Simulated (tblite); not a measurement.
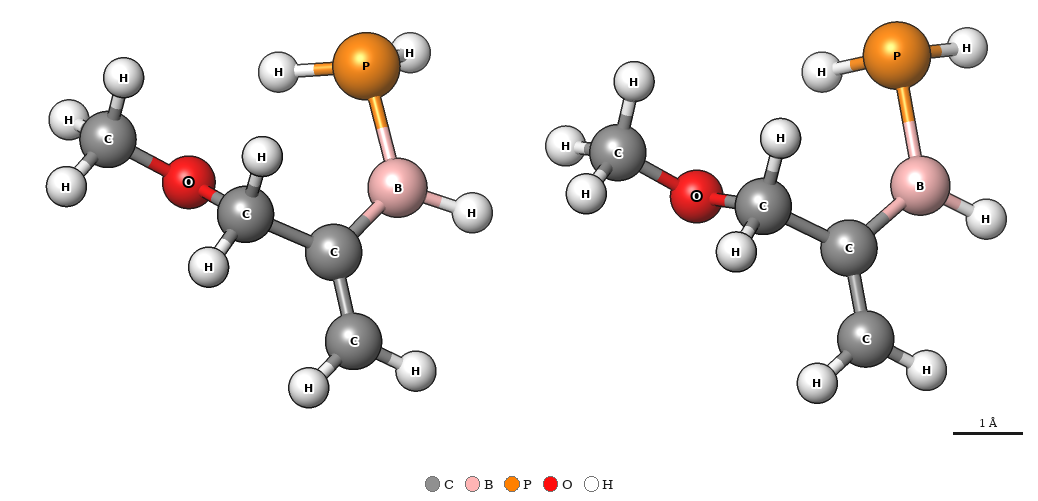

Two geometries of C4H10BOP, drawn at one scale. One is the start of a relaxation, the other its converged end. Style: ball-and-stick. Shown at a tilt.

Computed with GFN2-xTB geometry optimisation, gas phase (tblite 0.8.0). 

Q: Which geometry has the lower energy?

A: The left one is the relaxed one. Over 106 geometry steps the energy falls by 6.56 kcal/mol. The largest move after the best rigid fit is that of an H atom, 0.62 Å. By element the largest moves are H 0.62 Å, O 0.26 Å, C 0.25 Å, P 0.25 Å, B 0.07 Å. Some distances before and after: B–P 1.940 → 1.857 Å, H–P 1.442 → 1.371 Å, B–C 1.588 → 1.554 Å, C–H 1.122 → 1.097 Å. Among the angles between lasting bonds that change: B–P–H 94.0° → 103.9°, B–P–H 93.6° → 101.5°, C–O–C 109.4° → 113.1°. Groups turn about B–P by about 25°. Cost: 1.1 s on 1 thread of Arm Neoverse N1 (shared host).
